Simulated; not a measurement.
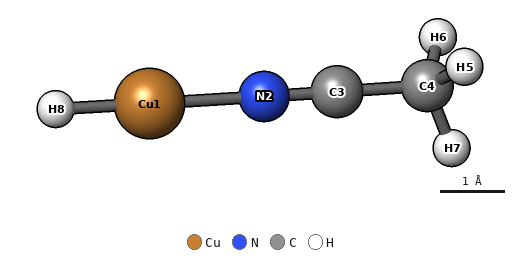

Fig. 1: The input geometry (ball-and-stick view, seen at a tilt; atoms are numbered from 1 in the order of the input). Sticks mark near contacts.

Geometry relaxation, with input and output: C2H4CuN

- system: C2H4CuN (Cu(NCMe)H)
- method: RKS r2SCAN0-D4/def2-SVP

Figures and captions count atoms from 1; the log counts them from 0 in places.

## Log
```
The last accepted step is kept in [file] (removed where the run ends without a failure and the disk answers)
Engine: dft, aarch64-unknown-linux-gnu
Functional definition: r2SCAN0
  parameter a = 0.25
  parameter k0 = 0.174
  parameter k1 = 0.065
  parameter a1 = 4.9479
  exchange = (1 - a)*r2scan_x(k0 = k0, k1 = k1, a1 = a1) + a*exact_x
  correlation = r2scan_c
1083 factors; integrals over basis functions are off by at most 5.6e-4 eV
mean field evaluation 1: about -48249.3166 eV, gradient 5.8e1 eV
mean field evaluation 2: about -47785.6911 eV, gradient 4.7e2 eV
mean field evaluation 4: about -48254.8576 eV, gradient 2.4e1 eV
mean field evaluation 8: about -48255.8555 eV, gradient 2.2e-1 eV
mean field evaluation 16: about -48255.9350 eV, gradient 2.2e-5 eV
mean field -48255.93500942 eV, -1773.3729025486 hartree, gradient 2.6e-5 eV, S^2 0.000000; 0 other end points of the search recorded, 0 dependent functions left out
the calculation of the forces begins
reference -48255.93502386 eV, -1773.3729030794 hartree; 26, 26 occupied and 67, 67 virtual orbitals, 1083 factors
relax step   1: F+E_penalty+E_count = -48255.97262957 eV  Δ(F+E_penalty+E_count) = +0.000e0 eV  max|allowed force component| = 2.913e0 eV/Å  Δτ_max = 0.0000 Å  (29 SCF iters, accepted)
these checks for a lower state are left out or cut short: starts, cluster_reference, orbital_swaps, neighbouring_geometries, increment
1083 factors; integrals over basis functions are off by at most 5.5e-4 eV
mean field -48255.97708014 eV, -1773.3744486191 hartree, gradient 2.1e-5 eV, S^2 0.000000; 0 other end points of the search recorded, 0 dependent functions left out
the calculation of the forces begins
reference -48255.97709460 eV, -1773.3744491505 hartree; 26, 26 occupied and 67, 67 virtual orbitals, 1083 factors
relax step   2: F+E_penalty+E_count = -48256.01482069 eV  Δ(F+E_penalty+E_count) = -4.219e-2 eV  max|allowed force component| = 3.131e-1 eV/Å  Δτ_max = 0.0225 Å  (34 SCF iters, accepted)
these checks for a lower state are left out or cut short: starts, cluster_reference, orbital_swaps, neighbouring_geometries, increment
1083 factors; integrals over basis functions are off by at most 5.4e-4 eV
mean field -48255.98013250 eV, -1773.3745607912 hartree, gradient 1.5e-5 eV, S^2 0.000000; 0 other end points of the search recorded, 0 dependent functions left out
the calculation of the forces begins
reference -48255.98014697 eV, -1773.3745613231 hartree; 26, 26 occupied and 67, 67 virtual orbitals, 1083 factors
relax step   3: F+E_penalty+E_count = -48256.01782094 eV  Δ(F+E_penalty+E_count) = -3.000e-3 eV  max|allowed force component| = 1.634e-1 eV/Å  Δτ_max = 0.0069 Å  (28 SCF iters, accepted)
these checks for a lower state are left out or cut short: starts, cluster_reference, orbital_swaps, neighbouring_geometries, increment
1083 factors; integrals over basis functions are off by at most 5.4e-4 eV
mean field evaluation 32: about -48255.9007 eV, gradient 6.5e-1 eV
mean field -48255.98111179 eV, -1773.3745967796 hartree, gradient 1.9e-5 eV, S^2 0.000000; 0 other end points of the search recorded, 0 dependent functions left out
the calculation of the forces begins
reference -48255.98112628 eV, -1773.3745973120 hartree; 26, 26 occupied and 67, 67 virtual orbitals, 1083 factors
relax step   4: F+E_penalty+E_count = -48256.01873566 eV  Δ(F+E_penalty+E_count) = -9.147e-4 eV  max|allowed force component| = 2.170e-2 eV/Å  Δτ_max = 0.0089 Å  (28 SCF iters, accepted)
these checks for a lower state are left out or cut short: starts, cluster_reference, orbital_swaps, neighbouring_geometries, increment
1083 factors; integrals over basis functions are off by at most 5.4e-4 eV
mean field -48255.98113411 eV, -1773.3745975998 hartree, gradient 6.1e-5 eV, S^2 0.000000; 0 other end points of the search recorded, 0 dependent functions left out
the calculation of the forces begins
reference -48255.98114860 eV, -1773.3745981324 hartree; 26, 26 occupied and 67, 67 virtual orbitals, 1083 factors
relax step   5: F+E_penalty+E_count = -48256.01875091 eV  Δ(F+E_penalty+E_count) = -1.525e-5 eV  max|allowed force component| = 2.492e-3 eV/Å  Δτ_max = 0.0012 Å  (23 SCF iters, accepted)
```

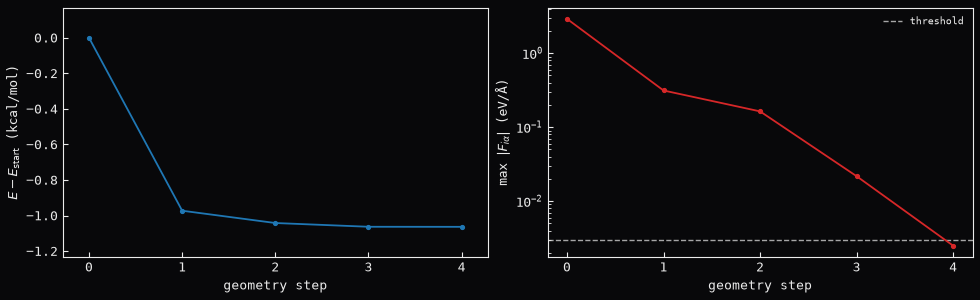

Fig. 2: Progress of the relaxation, step by step (the first geometry is step 0 here and step 1 in the log).

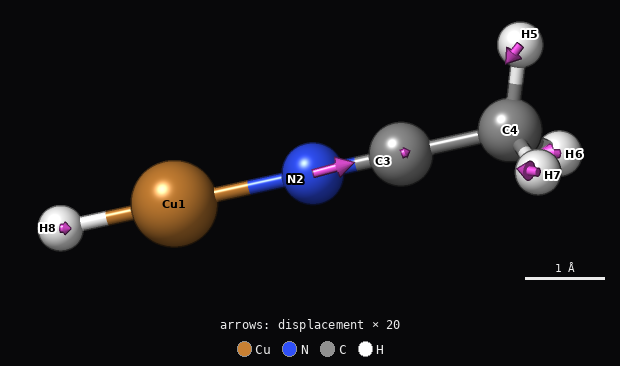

Fig. 3: The starting structure with the displacements as pink arrows, magnified 20 times (ball-and-stick view, seen at a tilt). The two geometries are laid on each other by the best rigid fit. N2 moves most after the best rigid fit: 0.029 Å. Largest moves by element: N 0.029 Å, H 0.018 Å, C 0.007 Å, Cu 0.002 Å. Distances before and after: Cu1–N2 1.843 → 1.873 Å, N2–C3 1.173 → 1.151 Å, C4–H5 1.109 → 1.095 Å, Cu1–H8 1.511 → 1.501 Å. The energy falls by 1.06 kcal/mol in 4 geometry steps. The largest force component goes from 2.9 to 0.0025 eV/Å. (Atoms are counted from 1 in the order of the input.)

```
1083 factors; integrals over basis functions are off by at most 5.4e-4 eV
mean field -48255.98113411 eV, -1773.3745975998 hartree, gradient 6.1e-5 eV, S^2 0.000000; 1 other end points of the search recorded, 0 dependent functions left out
the calculation of the forces begins
reference -48255.98114860 eV, -1773.3745981324 hartree; 26, 26 occupied and 67, 67 virtual orbitals, 1083 factors
Total energy: -48256.01876540 eV, -1773.3759805240 hartree
Atom 0 at    -0.009181     0.009793    -2.798438 Å, force    -0.000513    -0.000260    -0.001364 eV/Å
Atom 1 at    -0.006854     0.001256    -0.925361 Å, force     0.001600     0.000853     0.000460 eV/Å
Atom 2 at    -0.001756    -0.002080     0.225441 Å, force     0.000116     0.000020    -0.002492 eV/Å
Atom 3 at     0.005368    -0.005904     1.670137 Å, force    -0.000585    -0.000286     0.000922 eV/Å
Atom 4 at     0.267765     0.989104     2.043799 Å, force    -0.000000     0.000169     0.000400 eV/Å
Atom 5 at     0.739534    -0.730429     2.036988 Å, force     0.000106    -0.000185     0.000353 eV/Å
Atom 6 at    -0.985505    -0.279248     2.046906 Å, force    -0.000336    -0.000106     0.000174 eV/Å
Atom 7 at    -0.009372     0.017498    -4.299463 Å, force    -0.000388    -0.000206     0.001547 eV/Å
Dipole moment:     0.004886    -0.007278     1.886818 e Å
```

## Trajectory as extended XYZ (Å, eV, eV/Å), 5 frames, from step=1 to step=5
```
8
Properties=species:S:1:pos:R:3:forces:R:3 step=1 energy=-48255.97263
Cu   -0.0099    0.0094   -2.7964    0.0012   0.0025  -0.3620
N    -0.0087    0.0005   -0.9538    0.0132  -0.0082   2.9134
C    -0.0031   -0.0027    0.2190   -0.0098   0.0069  -2.3274
C     0.0055   -0.0059    1.6696    0.0020  -0.0009   0.3516
H     0.2709    0.9990    2.0565   -0.1072  -0.4033  -0.2196
H     0.7473   -0.7372    2.0501   -0.2984   0.2935  -0.2170
H    -0.9946   -0.2817    2.0618    0.4007   0.1107  -0.2224
H    -0.0074    0.0186   -4.3068   -0.0016  -0.0013   0.0834
8
Properties=species:S:1:pos:R:3:forces:R:3 step=2 energy=-48256.01482
Cu   -0.0096    0.0095   -2.7815    0.0002   0.0016  -0.2964
N    -0.0082    0.0006   -0.9313    0.0000   0.0001  -0.0170
C    -0.0027   -0.0025    0.2179    0.0025  -0.0004   0.3131
C     0.0054   -0.0058    1.6635   -0.0001  -0.0007   0.1247
H     0.2688    0.9919    2.0404   -0.0301  -0.1132  -0.0586
H     0.7418   -0.7321    2.0339   -0.0837   0.0823  -0.0579
H    -0.9877   -0.2797    2.0451    0.1123   0.0310  -0.0595
H    -0.0079    0.0182   -4.2882   -0.0010  -0.0008   0.0517
8
Properties=species:S:1:pos:R:3:forces:R:3 step=3 energy=-48256.01782
Cu   -0.0094    0.0096   -2.7883   -0.0003   0.0007  -0.1634
N    -0.0078    0.0008   -0.9284    0.0013   0.0002   0.0973
C    -0.0024   -0.0024    0.2223    0.0009   0.0002   0.0347
C     0.0054   -0.0059    1.6669   -0.0009  -0.0005   0.0073
H     0.2679    0.9888    2.0408    0.0019   0.0075  -0.0014
H     0.7395   -0.7300    2.0342    0.0054  -0.0055  -0.0015
H    -0.9848   -0.2790    2.0450   -0.0077  -0.0021  -0.0017
H    -0.0084    0.0180   -4.2925   -0.0007  -0.0005   0.0287
8
Properties=species:S:1:pos:R:3:forces:R:3 step=4 energy=-48256.01874
Cu   -0.0093    0.0097   -2.7973   -0.0005  -0.0001  -0.0217
N    -0.0072    0.0011   -0.9254    0.0016   0.0008   0.0141
C    -0.0020   -0.0022    0.2254    0.0003   0.0002  -0.0118
C     0.0054   -0.0059    1.6699   -0.0008  -0.0004   0.0006
H     0.2678    0.9891    2.0432    0.0011   0.0044   0.0031
H     0.7396   -0.7303    2.0365    0.0032  -0.0033   0.0030
H    -0.9853   -0.2792    2.0468   -0.0045  -0.0013   0.0028
H    -0.0090    0.0177   -4.2991   -0.0005  -0.0003   0.0101
8
Properties=species:S:1:pos:R:3:forces:R:3 step=5 energy=-48256.01875
Cu   -0.0092    0.0098   -2.7984   -0.0005  -0.0003  -0.0014
N    -0.0069    0.0013   -0.9254    0.0016   0.0009   0.0005
C    -0.0018   -0.0021    0.2254    0.0001   0.0000  -0.0025
C     0.0054   -0.0059    1.6701   -0.0006  -0.0003   0.0009
H     0.2678    0.9891    2.0438    0.0000   0.0002   0.0004
H     0.7395   -0.7304    2.0370    0.0001  -0.0002   0.0004
H    -0.9855   -0.2792    2.0469   -0.0003  -0.0001   0.0002
H    -0.0094    0.0175   -4.2995   -0.0004  -0.0002   0.0015
```

This output came from the following input.

## Input
```yaml
crystal:
  periodic: [false, false, false]
  atoms:
    - { symbol: Cu, position_ang: [-0.009942, 0.009381, -2.796363] }
    - { symbol: "N", position_ang: [-0.008715, 0.000453, -0.953794] }
    - { symbol: C, position_ang: [-0.003067, -0.002702, 0.218973] }
    - { symbol: C, position_ang: [0.005453, -0.005851, 1.669626] }
    - { symbol: H, position_ang: [0.270915, 0.999018, 2.056528] }
    - { symbol: H, position_ang: [0.747272, -0.737208, 2.050071] }
    - { symbol: H, position_ang: [-0.99455, -0.281659, 2.061805] }
    - { symbol: H, position_ang: [-0.007367, 0.018558, -4.306837] }
basis:
  gaussian: { orbitals: def2-SVP }
hamiltonian:
  xc: { name: r2SCAN0 }
  dispersion: d4
output:
  forces: true
relax:
  f_tol: 0.003
  max_steps: 120
```

Run as:
```bash
dft run input.yaml --threads 1 --pin off --max-ram 2560MiB --backend cpu --events-out ev --progress --plain --runs-dir out
```

## Results in brief

```csv
quantity,value
outcome,converged
total energy,−48256.0188 eV
mean-field energy,−48255.9811 eV
largest force (length of the vector) at the end,0.002 eV/Å
hardware,"1 thread of Arm Neoverse V1, 24 GiB of memory available, shared host"
wall time,45 s
peak memory,0.22 GiB
```
